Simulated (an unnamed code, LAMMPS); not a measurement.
The Lowdin charge (valence less population) computed for amorphous 59Ga2O3-41P2O5 (mol %).

Computed with the unnamed code: Kohn-Sham DFT, PBE, PAW (set soft_2), plane waves. Run with cutoff 420 eV, 1×1×1 k-mesh, Fermi-Dirac occupations, smearing width 0.025 eV, threads 4, repeats 1×1×1, PAW set soft 2. One k-point samples the zone, so gaps and level spacings can miss the band edges. Only the Γ point is sampled, in a cell whose shortest periodic width is 11 Å.

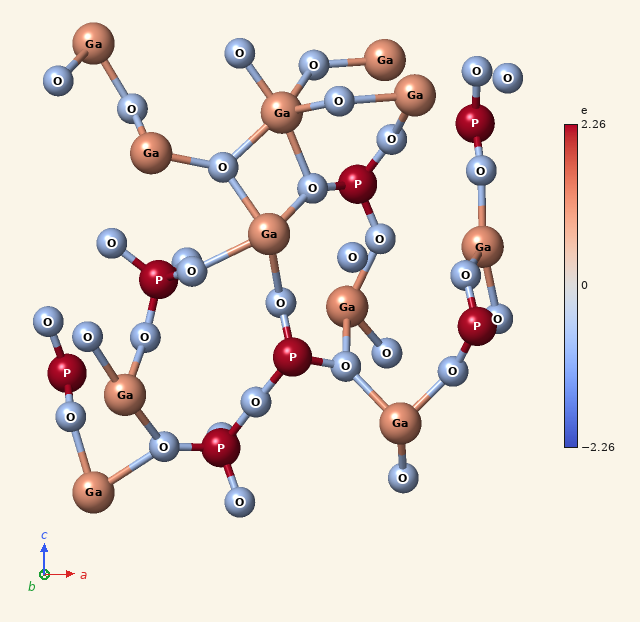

Atoms coloured by Lowdin charge (valence less population). Drawn is a slice 4 Å thick, seen along the normal of the ac plane. Bonds to atoms that aren't drawn are left out.

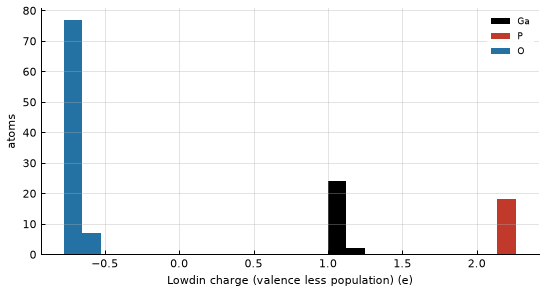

Lowdin charge (valence less population) as a stacked histogram.

Question: What are the main numbers here, and why do they look so?

Of the Lowdin charge (valence less population) by atom, the largest in size is 2.26 e, on P38; means by element: Ga 1.06, P 2.23, O -0.71. Electrons move towards the most electronegative element, O, which turns negative.

Wall times in the study that this comes from, which may hold more runs than are used here (Ga13P9O42, 128 atoms), on shared hosts:

| program | run | level | k-mesh | cutoff | hardware | wall time |
| --- | --- | --- | --- | --- | --- | --- |
| unnamed code | SCF and DOS | PBE | 1×1×1 | 420 eV | 4 threads of Arm Neoverse V1 | 51 s |
| unnamed code | SCF and DOS | HSE06 | 1×1×1 | 420 eV | 4 threads of Arm Neoverse V1 | 15 min |
| unnamed code | SCF and DOS | r2SCAN | 1×1×1 | 500 eV | 4 threads of Arm Neoverse V1 | 1.8 min |
| unnamed code | SCF and DOS | LDA | 1×1×1 | 420 eV | 4 threads of Arm Neoverse V1 | 51 s |
| unnamed code | SCF and DOS | PBEsol | 1×1×1 | 420 eV | 4 threads of Arm Neoverse V1 | 49 s |

[Hosts, paths, dates, database ids (printed as entryN), source tags and the programs' standing remarks are cut or masked in the printed files.]
